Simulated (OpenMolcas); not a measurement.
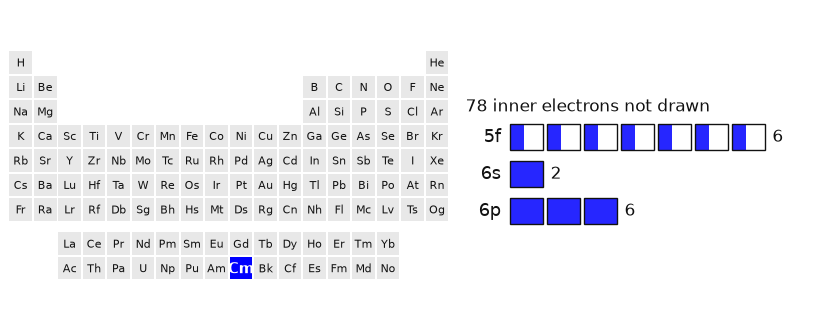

**Figure 1.** Left, the place of curium in the periodic table; right, the outer shells of the leading configuration of the lowest level: a box for each of the 2l + 1 orbitals, shaded by the share of the shell that is filled, with the electron count at the right.

**Multiconfigurational calculation, with input and output: Cm⁴⁺**

Cm⁴⁺. Computed at this level: state-averaged SS-CASPT2, IPEA shift 0.1, imaginary shift 0.1 hartree, closed shells 6s 6p correlated, active space 6 electrons in the shell 5f, basis ANO-RCC-VDZP, DKH2 scalar Hamiltonian, spin-orbit coupling by RASSI with atomic mean-field integrals (OpenMolcas).

Log (extracts):
```
--- CASPT2 ---
Orbital specifications:
      -----------------------

      Symmetry species                           1   2
                                                ag  au
      Frozen orbitals                           20  19
      Inactive orbitals                          1   3
      Active orbitals                            0   7
      Secondary orbitals                        21  13
      Deleted orbitals                           0   0
      Number of basis functions                 42  42
Type of calculation                        MS-CASPT2
      Fock operator                              state-specific
      IPEA shift                                 0.10
      Real shift                                 0.00
      Imaginary shift                            0.10
      The input orbitals will be transformed to quasi-canonical
Reference energy:      -31188.5056023340
      E2 (Non-variational):      -0.3740259936
      Shift correction:          -0.0002603532
      E2 (Variational):          -0.3742863467
      Total energy:          -31188.8798886807
      Residual norm:              0.0000002043
      Reference weight:           0.91766
      Contributions to the CASPT2 correlation energy
      Active & Virtual Only:         -0.0739545329
      One Inactive Excited:          -0.1827784454
      Two Inactive Excited:          -0.1172930153
Reference energy:      -31188.5056023339
      E2 (Non-variational):      -0.3740073509
      Shift correction:          -0.0002601922
      E2 (Variational):          -0.3742675431
      Total energy:          -31188.8798698770
      Residual norm:              0.0000002058
      Reference weight:           0.91768
      Contributions to the CASPT2 correlation energy
      Active & Virtual Only:         -0.0739502746
      One Inactive Excited:          -0.1827675105
      Two Inactive Excited:          -0.1172895658
::    CASPT2 Root  1     Total energy: -31188.87988868
::    CASPT2 Root  2     Total energy: -31188.87986988
::    CASPT2 Root  3     Total energy: -31188.87958282
::    CASPT2 Root  4     Total energy: -31188.87957368
::    CASPT2 Root  5     Total energy: -31188.87981245
::    CASPT2 Root  6     Total energy: -31188.87976637
::    CASPT2 Root  7     Total energy: -31188.87973169
::    MS-CASPT2 Root  1     Total energy: -31188.87990645
::    MS-CASPT2 Root  2     Total energy: -31188.87987395
::    MS-CASPT2 Root  3     Total energy: -31188.87980047
::    MS-CASPT2 Root  4     Total energy: -31188.87976130
::    MS-CASPT2 Root  5     Total energy: -31188.87973117
::    MS-CASPT2 Root  6     Total energy: -31188.87958185
::    MS-CASPT2 Root  7     Total energy: -31188.87957037
--- CASPT2 ---
Orbital specifications:
      -----------------------

      Symmetry species                           1   2
                                                ag  au
      Frozen orbitals                           20  19
      Inactive orbitals                          1   3
      Active orbitals                            0   7
      Secondary orbitals                        21  13
      Deleted orbitals                           0   0
      Number of basis functions                 42  42
Type of calculation                        SS-CASPT2
      Fock operator                              state-specific
      IPEA shift                                 0.10
      Real shift                                 0.00
      Imaginary shift                            0.10
      The input orbitals will be transformed to quasi-canonical
Reference energy:      -31188.4141108612
      E2 (Non-variational):      -0.3868776798
      Shift correction:          -0.0002985531
      E2 (Variational):          -0.3871762329
      Total energy:          -31188.8012870940
      Residual norm:              0.0000002127
      Reference weight:           0.91268
      Contributions to the CASPT2 correlation energy
      Active & Virtual Only:         -0.0853884941
      One Inactive Excited:          -0.1822020490
      Two Inactive Excited:          -0.1192871368
Reference energy:      -31188.4141108611
      E2 (Non-variational):      -0.3867956418
      Shift correction:          -0.0002976742
      E2 (Variational):          -0.3870933160
      Total energy:          -31188.8012041772
      Residual norm:              0.0000002106
      Reference weight:           0.91275
      Contributions to the CASPT2 correlation energy
      Active & Virtual Only:         -0.0853835803
      One Inactive Excited:          -0.1821255800
      Two Inactive Excited:          -0.1192864815
::    CASPT2 Root  1     Total energy: -31188.80128709
::    CASPT2 Root  2     Total energy: -31188.80120418
::    CASPT2 Root  3     Total energy: -31188.80116771
::    CASPT2 Root  4     Total energy: -31188.80104841
::    CASPT2 Root  5     Total energy: -31188.80124244
::    CASPT2 Root  6     Total energy: -31188.77484830
::    CASPT2 Root  7     Total energy: -31188.77508012
::    CASPT2 Root  8     Total energy: -31188.77492250
::    CASPT2 Root  9     Total energy: -31188.77508459
::    CASPT2 Root 10     Total energy: -31188.77499268
::    CASPT2 Root 11     Total energy: -31188.77488467
::    CASPT2 Root 12     Total energy: -31188.77492607
::    CASPT2 Root 13     Total energy: -31188.77511048
::    CASPT2 Root 14     Total energy: -31188.77498820
::    CASPT2 Root 15     Total energy: -31188.77506329
::    CASPT2 Root 16     Total energy: -31188.77495807
::    CASPT2 Root 17     Total energy: -31188.77499731
::    CASPT2 Root 18     Total energy: -31188.77486784
::    CASPT2 Root 19     Total energy: -31188.77514946
::    CASPT2 Root 20     Total energy: -31188.77524514
::    CASPT2 Root 21     Total energy: -31188.77540057
::    CASPT2 Root 22     Total energy: -31188.77508333
::    CASPT2 Root 23     Total energy: -31188.78387059
::    CASPT2 Root 24     Total energy: -31188.78388324
::    CASPT2 Root 25     Total energy: -31188.78366576
::    CASPT2 Root 26     Total energy: -31188.78377337
::    CASPT2 Root 27     Total energy: -31188.78377273
::    CASPT2 Root 28     Total energy: -31188.78370697
::    CASPT2 Root 29     Total energy: -31188.78371140
::    CASPT2 Root 30     Total energy: -31188.78380692
--- CASPT2 ---
Orbital specifications:
      -----------------------

      Symmetry species                           1   2
                                                ag  au
      Frozen orbitals                           20  19
      Inactive orbitals                          1   3
      Active orbitals                            0   7
      Secondary orbitals                        21  13
      Deleted orbitals                           0   0
      Number of basis functions                 42  42
Type of calculation                        MS-CASPT2
      Fock operator                              state-specific
      IPEA shift                                 0.10
      Real shift                                 0.00
      Imaginary shift                            0.10
      The input orbitals will be transformed to quasi-canonical
Reference energy:      -31188.3376165791
      E2 (Non-variational):      -0.3985388388
      Shift correction:          -0.0003274246
      E2 (Variational):          -0.3988662634
      Total energy:          -31188.7364828424
      Residual norm:              0.0000008853
      Reference weight:           0.90860
      Contributions to the CASPT2 correlation energy
      Active & Virtual Only:         -0.0934162308
      One Inactive Excited:          -0.1836982165
      Two Inactive Excited:          -0.1214243915
Reference energy:      -31188.3376165790
      E2 (Non-variational):      -0.3985386772
      Shift correction:          -0.0003274199
      E2 (Variational):          -0.3988660971
      Total energy:          -31188.7364826761
      Residual norm:              0.0000008853
      Reference weight:           0.90860
      Contributions to the CASPT2 correlation energy
      Active & Virtual Only:         -0.0934163000
      One Inactive Excited:          -0.1836979856
      Two Inactive Excited:          -0.1214243915
::    CASPT2 Root  1     Total energy: -31188.73648284
::    CASPT2 Root  2     Total energy: -31188.73648268
::    CASPT2 Root  3     Total energy: -31188.73648279
::    MS-CASPT2 Root  1     Total energy: -31188.73648284
::    MS-CASPT2 Root  2     Total energy: -31188.73648279
::    MS-CASPT2 Root  3     Total energy: -31188.73648268
```

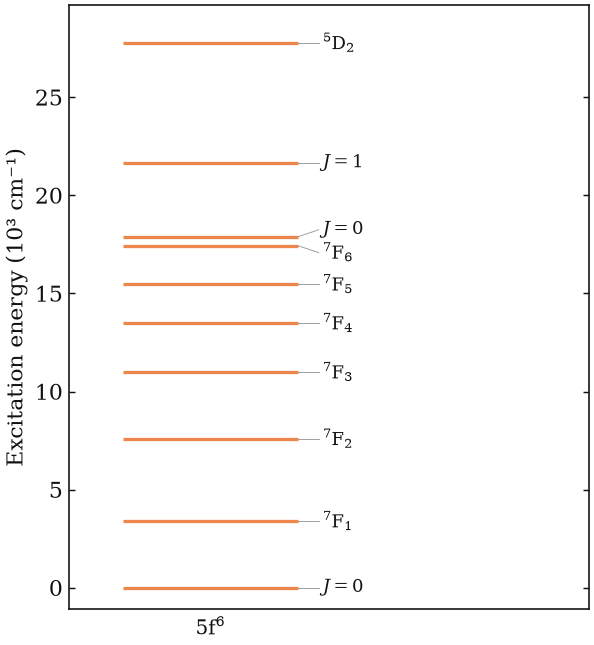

**Figure 2.** Level diagram of Cm⁴⁺. The lowest level is 5f⁶ J = 0 (even, mixed, level 1). The first excited level, 5f⁶ ⁷F₁, lies at 3,380 cm⁻¹. All levels drawn have even parity, so no electric dipole line joins them. The leading LS term holds 68 % of a level on average, 45 % of the ground level. Spin-orbit coupling puts the ground level 17,900 cm⁻¹ below the lowest spin-free term.

```
Configuration                Level  E (cm⁻¹)
          5f⁶  J = 0 (even, mixed)         0
          5f⁶                  ⁷F₁     3,382
          5f⁶                  ⁷F₂     7,579
          5f⁶                  ⁷F₃    10,980
          5f⁶                  ⁷F₄    13,480
          5f⁶                  ⁷F₅    15,460
          5f⁶                  ⁷F₆    17,440
          5f⁶  J = 0 (even, mixed)    17,890
          5f⁶  J = 1 (even, mixed)    21,650
          5f⁶                  ⁵D₂    27,760
```

Input file:
```
&GATEWAY
Coord
1

Cm 0.0 0.0 0.0
Basis=ANO-RCC-VDZP
Group=XYZ
NoMove
AngMom=0.0 0.0 0.0
AMFI
&SEWARD
&RASSCF
FileOrb=start.orb
Symmetry=1
Spin=7
nActEl=6 0 0
Inactive=21 22
Ras2=0 7
CIRoot=7 7 1
SDav=7
CIMx=300
Iter=120 100
PrWF=0.3
OrbListing=Nothing
MaxOrb=0
Atom
>>> COPY $Project.JobIph JOB001
&RASSCF
FileOrb=start.orb
Symmetry=1
Spin=5
nActEl=6 0 0
Inactive=21 22
Ras2=0 7
CIRoot=132 132 1
SDav=140
CIMx=300
Iter=120 100
PrWF=0.3
OrbListing=Nothing
MaxOrb=0
Atom
CIOnly
>>> COPY $Project.JobIph JOB002
&RASSCF
FileOrb=start.orb
Symmetry=1
Spin=3
nActEl=6 0 0
Inactive=21 22
Ras2=0 7
CIRoot=132 132 1
SDav=588
CIMx=300
Iter=120 100
PrWF=0.3
OrbListing=Nothing
MaxOrb=0
Atom
CIOnly
>>> COPY $Project.JobIph JOB003
&RASSCF
FileOrb=start.orb
Symmetry=1
Spin=1
nActEl=6 0 0
Inactive=21 22
Ras2=0 7
CIRoot=132 132 1
SDav=490
CIMx=300
Iter=120 100
PrWF=0.3
OrbListing=Nothing
MaxOrb=0
Atom
CIOnly
>>> COPY $Project.JobIph JOB004
&RASSI
NrOfJobIphs=3 7 77 3
1 2 3 4 5 6 7
1 2 3 4 5 6 7 8 9 10 11 12 13 14 15 16 17 18 19 20 21 22 23 24 25 26 27
28 29 30 31 32 33 34 35 36 37 38 39 40 41 42 43 44 45 46 47 48 49 50 51
52 53 54 55 56 57 58 59 60 61 62 63 64 65 66 67 68 69 70 71 72 73 74 75
76 77
1 2 3
IphNames
JOB001
JOB002
JOB003
EJob
SpinOrbit
DIPRint=1.0
SOCoupling=1000.0
Subsets=2
MEES
Property=10
'ANGMOM' 1 'ANGMOM' 2 'ANGMOM' 3 'MLTPL  1' 1 'MLTPL  1' 2 'MLTPL  1' 3
'AMFI' 1 'AMFI' 2 'AMFI' 3 'MLTPL  2' 6
SOProperty=3
'ANGMOM' 1 'ANGMOM' 2 'ANGMOM' 3
>>> COPY JOB001 $Project.JobIph
&CASPT2
Multistate=7 1 2 3 4 5 6 7
Frozen=20 19
IPEA=0.1
Imaginary=0.1
MaxIter=60
WThr=0.0 0.3 0.05
PrWF=0.5
NoMix
>>> COPY JOB002 $Project.JobIph
&CASPT2
Multistate=77 1 2 3 4 5 6 7 8 9 10 11 12 13 14 15 16 17 18 19 20 21 22
23 24 25 26 27 28 29 30 31 32 33 34 35 36 37 38 39 40 41 42 43 44 45 46
47 48 49 50 51 52 53 54 55 56 57 58 59 60 61 62 63 64 65 66 67 68 69 70
71 72 73 74 75 76 77
NoMult
Frozen=20 19
IPEA=0.1
Imaginary=0.1
MaxIter=60
WThr=0.0 0.3 0.05
PrWF=0.5
NoMix
>>> COPY JOB003 $Project.JobIph
&CASPT2
Multistate=3 1 2 3
Frozen=20 19
IPEA=0.1
Imaginary=0.1
MaxIter=60
WThr=0.0 0.3 0.05
PrWF=0.5
NoMix
```

The file start.orb holds starting orbitals from an earlier step. A driver script formed the levels outside the program, from RASSI's spin-orbit matrix and the CASPT2 energies (for multi-state variants, the effective Hamiltonian), averaged over the components of each term or state. The log and the time are those of the CASPT2 step.

Run as:
```bash
OMP_NUM_THREADS=1 MOLCAS_MEM=2252 MOLCAS_PROJECT=a pymolcas a.inp > a.log  # once for each step of the input, in one work folder
```

Summary:

- outcome: converged
- lowest level: 5f⁶ J = 0 (even, mixed, level 1)
- first excited level: 5f⁶ ⁷F₁, 3,382 cm⁻¹
- energy of the lowest spin-free term: −31188.87975 hartree
- energy of the lowest spin-orbit level: −31188.96114 hartree
- CASPT2 correlation energy: −0.3741 hartree
- largest spread among components of a term: 126.8 cm⁻¹
- lowest reference weight: 0.909
- hardware: 1 thread of AMD EPYC (Zen 4), 16 GiB of memory available, shared host
- wall time: 34 s
- peak memory: 0.51 GiB

Notes:

The components of ⁵I, which symmetry makes degenerate, are split by 127 cm⁻¹ in CASPT2, and those of 5 more by over 50 cm⁻¹. This is an artefact; the levels of such states rest on averages and are uncertain by about as much. The run is of multi-state type; this report uses its single-state energies. Caveats: small basis contracted for the neutral atom, rough for a high charge; only configurations of the active space are included; spin-free states above about 37,000 cm⁻¹ are left out of the spin-orbit step.
